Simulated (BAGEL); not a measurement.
# C4H4F+ (SMILES FC[c+]1cc1) at B3LYP/def2-SVP (density fitting with qzvpp-jkfit)

What is the energy change on altering one bond length of C4H4F+ at B3LYP/def2-SVP (density fitting with qzvpp-jkfit)? 

The calculation is run with BAGEL 1.2.2.

6 further runs of the same task are left out: 6 that didn't finish. Runs told in other sessions of the task aren't counted.

## 1. Starting point

C4H4F+ has 9 atoms, charge +1, and is taken as a singlet. As SMILES, `FC[c+]1cc1`. The coordinates come from a GFN2-xTB relaxation. This is one conformer, not always the lowest.

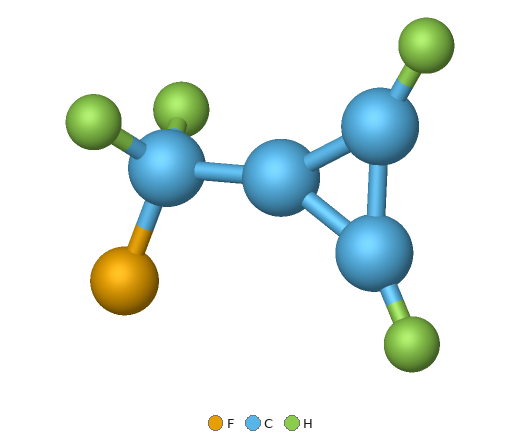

The structure, seen from a chosen angle (fluorine amber, carbon blue, hydrogen green).

## 2. The energy at B3LYP/def2-SVP (density fitting with qzvpp-jkfit)

File input.json:

```json
{ "bagel": [

{
  "title": "molecule",
  "basis": "svp",
  "df_basis": "qzvpp-jkfit",
  "angstrom": "true",
  "geometry": [
    { "atom": "F", "xyz": [       0.171670,       2.069350,      -0.675800 ] },
    { "atom": "C", "xyz": [       0.566300,       0.794510,      -0.882190 ] },
    { "atom": "C", "xyz": [      -0.031910,      -0.110430,       0.062150 ] },
    { "atom": "C", "xyz": [      -0.233110,      -1.378260,       0.600920 ] },
    { "atom": "C", "xyz": [      -0.876400,      -0.311270,       1.155860 ] },
    { "atom": "H", "xyz": [       1.669520,       0.754920,      -0.811570 ] },
    { "atom": "H", "xyz": [       0.298440,       0.508720,      -1.916950 ] },
    { "atom": "H", "xyz": [      -0.023350,      -2.427940,       0.579900 ] },
    { "atom": "H", "xyz": [      -1.541150,       0.100410,       1.887700 ] }
  ]
},

{ "title": "ks", "xc_func": "b3lyp", "charge": 1 },

{ "title": "print", "file": "orbitals.molden", "orbitals": "true" }

]}
```

On the command line:

```bash
$ BAGEL_NUM_THREADS=1 BAGEL input.json > input.out
```

Standard output:

```text
* using 1 threads per process

  ===============================================================
  ===============================================================

  *** Geometry ***

  { "atom" : "F", "xyz" : [      0.324409,      3.910505,     -1.277077 ] },
  { "atom" : "C", "xyz" : [      1.070152,      1.501406,     -1.667097 ] },
  { "atom" : "C", "xyz" : [     -0.060301,     -0.208682,      0.117446 ] },
  { "atom" : "C", "xyz" : [     -0.440514,     -2.604534,      1.135574 ] },
  { "atom" : "C", "xyz" : [     -1.656156,     -0.588215,      2.184259 ] },
  { "atom" : "H", "xyz" : [      3.154936,      1.426592,     -1.533645 ] },
  { "atom" : "H", "xyz" : [      0.563970,      0.961341,     -3.622510 ] },
  { "atom" : "H", "xyz" : [     -0.044125,     -4.588142,      1.095852 ] },
  { "atom" : "H", "xyz" : [     -2.912351,      0.189747,      3.567236 ] },

  Number of auxiliary basis functions:      449

  Since a DF basis is specified, we compute 2- and 3-index integrals:
    o Being stored without compression. Storage requirement is 0.029 GB

  Number of basis functions:       90
  Number of electrons      :       37

    * METHOD: MOLECULE                             0.34

  *** Kohn-Sham DFT ***

    * Removing 16972 points whose weight is below 1.00e-10
    * Grid points: 117182

  === Nuclear Repulsion ===
   152.4636670660

       - DIIS with orbital gradients will be used.

  === KS iteration (b3lyp / svp) ===
      0       -221.95382399          0.13262729           0.53
      1       -187.77344004          0.18324447           0.52
      2       -177.56556646          0.21303435           0.52
      3       -238.80548909          0.12155543           0.52
      4       -252.51372373          0.05424643           0.52
      5       -237.70145342          0.10672198           0.52
      6       -253.97584033          0.01482151           0.52
      7       -254.04145385          0.00984050           0.53
      8       -254.08974374          0.00292094           0.53
      9       -254.09174821          0.00202719           0.53
     10       -254.09370656          0.00043330           0.52
     11       -254.09378777          0.00013561           0.53
     12       -254.09379598          0.00003027           0.52
     13       -254.09379630          0.00001661           0.53
     14       -254.09379643          0.00000371           0.53
     15       -254.09379644          0.00000121           0.53
     16       -254.09379644          0.00000054           0.52
     17       -254.09379644          0.00000011           0.52
     18       -254.09379644          0.00000006           0.52
     19       -254.09379644          0.00000003           0.53
     20       -254.09379644          0.00000001           0.54
    * SCF iteration converged.

    * Permanent dipole moment:
           (    0.193029,     1.926549,    -0.670906) a.u.

    * METHOD: KS                                  11.99

    * METHOD: PRINT                                0.03

  ===============================================================
```

Wall time 13 s (1 thread of Arm Neoverse N1, shared host); peak memory 0.47 GiB.

## 3. The distorted shape, same level

File job.json:

```json
{ "bagel": [

{
  "title": "molecule",
  "basis": "svp",
  "df_basis": "qzvpp-jkfit",
  "angstrom": "true",
  "geometry": [
    { "atom": "F", "xyz": [    0.053282,    2.451798,   -0.613884 ] },
    { "atom": "C", "xyz": [    0.566300,    0.794510,   -0.882190 ] },
    { "atom": "C", "xyz": [   -0.031910,   -0.110430,    0.062150 ] },
    { "atom": "C", "xyz": [   -0.233110,   -1.378260,    0.600920 ] },
    { "atom": "C", "xyz": [   -0.876400,   -0.311270,    1.155860 ] },
    { "atom": "H", "xyz": [    1.669520,    0.754920,   -0.811570 ] },
    { "atom": "H", "xyz": [    0.298440,    0.508720,   -1.916950 ] },
    { "atom": "H", "xyz": [   -0.023350,   -2.427940,    0.579900 ] },
    { "atom": "H", "xyz": [   -1.541150,    0.100410,    1.887700 ] }
  ]
},
{
  "title": "ks",
  "xc_func": "b3lyp",
  "charge": 1
},
{
  "title": "print",
  "file": "orbitals.molden",
  "orbitals": "true"
}

]}
```

On the command line:

```bash
$ BAGEL_NUM_THREADS=1 BAGEL job.json > job.out
```

Standard output:

```text
* using 1 threads per process

  ===============================================================
  ===============================================================

  *** Geometry ***

  { "atom" : "F", "xyz" : [      0.100688,      4.633227,     -1.160073 ] },
  { "atom" : "C", "xyz" : [      1.070152,      1.501406,     -1.667097 ] },
  { "atom" : "C", "xyz" : [     -0.060301,     -0.208682,      0.117446 ] },
  { "atom" : "C", "xyz" : [     -0.440514,     -2.604534,      1.135574 ] },
  { "atom" : "C", "xyz" : [     -1.656156,     -0.588215,      2.184259 ] },
  { "atom" : "H", "xyz" : [      3.154936,      1.426592,     -1.533645 ] },
  { "atom" : "H", "xyz" : [      0.563970,      0.961341,     -3.622510 ] },
  { "atom" : "H", "xyz" : [     -0.044125,     -4.588142,      1.095852 ] },
  { "atom" : "H", "xyz" : [     -2.912351,      0.189747,      3.567236 ] },

  Number of auxiliary basis functions:      449

  Since a DF basis is specified, we compute 2- and 3-index integrals:
    o Being stored without compression. Storage requirement is 0.029 GB

  Number of basis functions:       90
  Number of electrons      :       37

    * METHOD: MOLECULE                             0.34

  *** Kohn-Sham DFT ***

    * Removing 16405 points whose weight is below 1.00e-10
    * Grid points: 117749

  === Nuclear Repulsion ===
   143.9207686627

       - DIIS with orbital gradients will be used.

  === KS iteration (b3lyp / svp) ===
      0       -223.47529909          0.12827592           0.54
      1       -191.41859968          0.17648900           0.52
      2       -188.12225185          0.16797112           0.52
      3       -223.54229190          0.16171207           0.52
      4       -233.29907539          0.13964163           0.53
      5       -251.97128212          0.04612796           0.52
      6       -253.52413712          0.02926471           0.53
      7       -253.89262169          0.01636706           0.52
      8       -254.02870293          0.00355961           0.53
      9       -254.03563578          0.00082792           0.52
     10       -254.03586541          0.00047238           0.52
     11       -254.03597541          0.00007617           0.52
     12       -254.03597797          0.00002813           0.54
     13       -254.03597833          0.00000680           0.52
     14       -254.03597835          0.00000278           0.53
     15       -254.03597836          0.00000084           0.53
     16       -254.03597836          0.00000053           0.53
     17       -254.03597836          0.00000011           0.53
     18       -254.03597836          0.00000003           0.53
     19       -254.03597836          0.00000001           0.53
     20       -254.03597836          0.00000001           0.52
    * SCF iteration converged.

    * Permanent dipole moment:
           (    0.080796,     2.557497,    -0.672063) a.u.

    * METHOD: KS                                  12.00

    * METHOD: PRINT                                0.03

  ===============================================================
```

Run time: 13 s. Hardware: 1 thread of Arm Neoverse N1, shared host; peak memory 0.47 GiB.

## 4. Results

Level: B3LYP/def2-SVP (density fitting with qzvpp-jkfit).

| quantity | value |
| --- | --- |
| first shape: total energy | -254.09380 Eh |
| first shape: HOMO energy | -14.74 eV |
| first shape: LUMO energy | -7.86 eV |
| first shape: HOMO–LUMO gap | 6.88 eV |
| distorted shape: total energy | -254.03598 Eh |
| distorted shape: HOMO energy | -14.21 eV |
| distorted shape: LUMO energy | -8.11 eV |
| distorted shape: HOMO–LUMO gap | 6.10 eV |
| energy change with the F1–C2 bond stretched from 1.350 to 1.755 Å | 1.573 eV |

With the F1–C2 bond stretched from 1.350 to 1.755 Å the energy rises by 1.57 eV (152 kJ/mol). The first shape isn't relaxed at this level, so the change isn't measured from a minimum.
